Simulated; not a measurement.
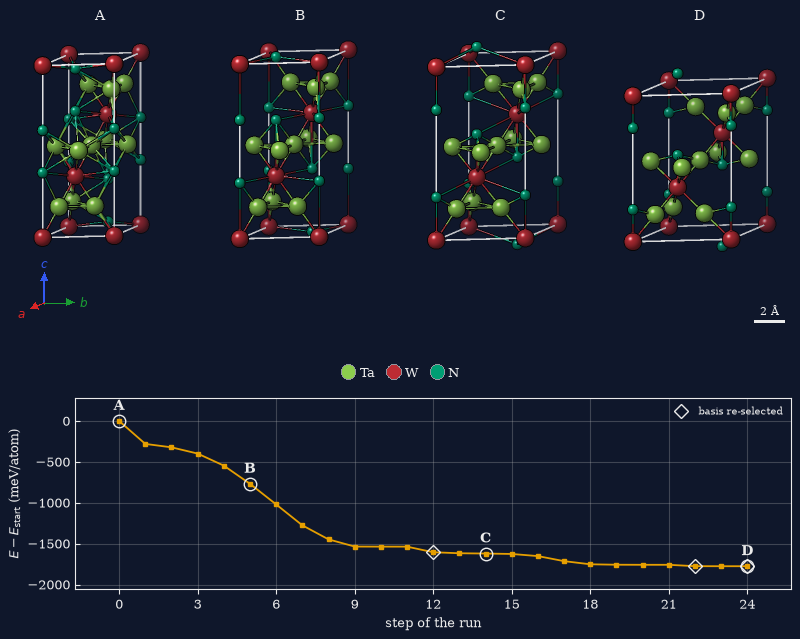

Frames of a relaxation of solid Ta$_{3}$WN$_{2}$ (a generated structure, set up in R-3m) (coarse preliminary run), marked on the history of the run. A ball-and-stick model of the conventional cell (3 times the calculation's cell), seen slightly off an axis. Lengths and directions refer to the drawn axes.

Level of theory: DFT PBE, scalar-relativistic, plane waves, PAW.

Input file:
```yaml
crystal:
  lattice:
    - [2.48735498, 1.43607507, 3.9877638]
    - [-2.48735498, 1.43607507, 3.9877638]
    - [0.0, -2.87215014, 3.9877638]
  atoms:
    - { symbol: Ta, position: [0.5, 0.0, 0.0] }
    - { symbol: Ta, position: [0.0, 0.0, 0.5] }
    - { symbol: Ta, position: [0.0, 0.5, 0.0] }
    - { symbol: W, position: [0.0, 0.0, 0.0] }
    - { symbol: "N", position: [0.37677872, 0.37677872, 0.37677872] }
    - { symbol: "N", position: [0.62322128, 0.62322128, 0.62322128] }
basis:
  ecutwfc: 420
kpoints:
  mp_grid: { grid: [6, 6, 6] }
hamiltonian:
  xc: pbe
scf:
  occupations: { method: gaussian, width: 0.1 }
  lower_state_search: "off"
output:
  forces: true
  stress: true
  eigenvalues: true
relax:
  adjacent_minimum: "off"
  f_tol: 0.04
  max_steps: 70
  cell: { stress_tol: 0.4 }
```

Run as
```bash
dft run input.yaml --threads 1 --pin off --max-ram 2560MiB --backend cpu --events-out ev --progress --plain --runs-dir out
```

> What happens along the run?

The largest moves relative to the cell, 1.59 Å, are those of N5 and N6. N6 goes along +c. Ta and W stay in place. Cell: a = b 4.975 → 6.817 Å (+37.0 %), c 11.963 → 10.138 Å (−15.3 %). Volume +59.1 %. Some distances before and after: W4–N5 4.508 → 2.234 Å, Ta1–N5 2.891 → 4.433 Å, W4–N5 (another image) 2.919 → 4.099 Å, Ta1–Ta2 2.487 → 3.409 Å. New near contacts form, among them: W4–N5 (4.51 → 2.23 Å), W4–N6 (4.51 → 2.23 Å). Near contacts open, among them: Ta1–N5 (2.89 → 4.43 Å), Ta1–N6 (2.89 → 4.43 Å), Ta2–N5 (2.89 → 4.43 Å), Ta2–N6 (2.89 → 4.43 Å). Among the angles between lasting bonds that change: W4–Ta3–N6 65.5° → 123.9°, W4–Ta3–N5 114.5° → 56.1°, Ta1–W4–Ta2 119.2° → 97.8°. The space group stays R-3m (No. 166). Over 21 accepted moves (24 points after the start) the energy falls by 1775 meV per atom. Largest force component: 0.051 eV/Å at the start, 0.0023 eV/Å at the end. Pressure: 37.33 GPa at the start and 0.08 GPa at the end. At 3 points the geometry stayed and the basis and grid were re-selected for the new cell (energy shift of 68.3 meV per atom at most each time). Energy changes below include the shifts from bases selected anew. From step 0 to 5: N atoms move most (0.69 Å), volume +24.5 %, energy −768 meV per atom. From step 5 to 14: N atoms move most (0.86 Å), volume +24.5 %, energy −852 meV per atom. From step 14 to 24: N atoms move most (0.28 Å), volume +2.6 %, energy −155 meV per atom.

Run time: the PBE cell relaxation behind this (6 atoms in its input) took 6.5 min on one thread of Intel Xeon at 2.5 GHz (Skylake/Cascade Lake), with a peak memory of 0.5 GiB. The host was shared, and the program was a development build.
